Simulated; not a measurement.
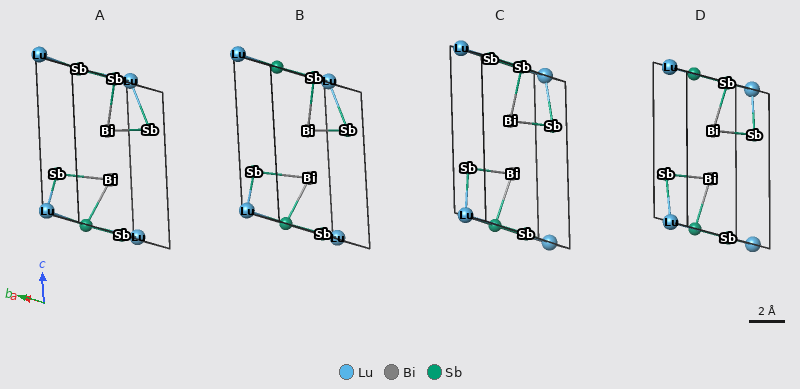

4 geometries from one relaxation of crystalline LuBi$_{2}$Sb$_{3}$ (built on the SrCu2O3-65 type type), in shuffled order. Style: ball-and-stick. Shown: the cell of the calculation, reduced to other axes, from a free direction. Lengths and directions refer to the drawn axes.

Case: shaken.

Computed with DFT, PBEsol, plane waves, PAW. (plane-wave cutoff 420 eV; k-point mesh 4 × 4 × 6; occupations fermi dirac; smearing width 0.05 eV; no spin polarisation; cell and atoms relaxed; force threshold 0.01 eV/Å; at most 120 steps)

### Put them in the order of the run, from the start to the converged end.

D, C, A, B. They are steps 0, 7, 11, 22, at +86.7 meV per atom, +31.7 meV per atom, +11.2 meV per atom relative to the last. The largest move relative to the cell is that of the Lu atom, 0.93 Å roughly along [1 3 0]. By element the largest moves are Lu 0.93 Å, Sb 0.69 Å, Bi 0.54 Å. The drawn cell changes as follows: a 3.380 → 3.266 Å (−3.4 %), b 6.055 → 6.296 Å (+4.0 %), c 9.170 → 9.246 Å (+0.8 %), α 71.3° → 67.8°, β 89.4° → 84.7°, γ 88.4° → 76.0°; the volume changes by −3.9 %. Among the contacts that change: Lu–Sb 3.506 → 4.620 Å, Bi–Sb 4.468 → 3.696 Å, Bi–Sb 3.106 → 3.557 Å, Bi–Sb 3.079 → 3.436 Å. Bond angles that change, for instance: Sb–Bi–Sb 173.5° → 151.6°, Bi–Bi–Sb 92.6° → 113.1°, Bi–Bi–Sb 87.4° → 66.9°. The space group stays P1 (No. 1). After 18 accepted moves (22 points after the start) the energy has fallen by 86.7 meV per atom. The largest force component goes from 0.83 to 0.0045 eV/Å. The pressure goes from 0.31 to −0.02 GPa. The line search rejected the trial steps at points 5, 15 of the run. The SCF was repeated twice at an unchanged geometry on a basis and grid sized afresh for the cell, which shifted the energy by 0.2 meV per atom at most. The run took 12 min on 2 threads of Arm Neoverse V2, on a shared host, peak memory 0.86 GiB.
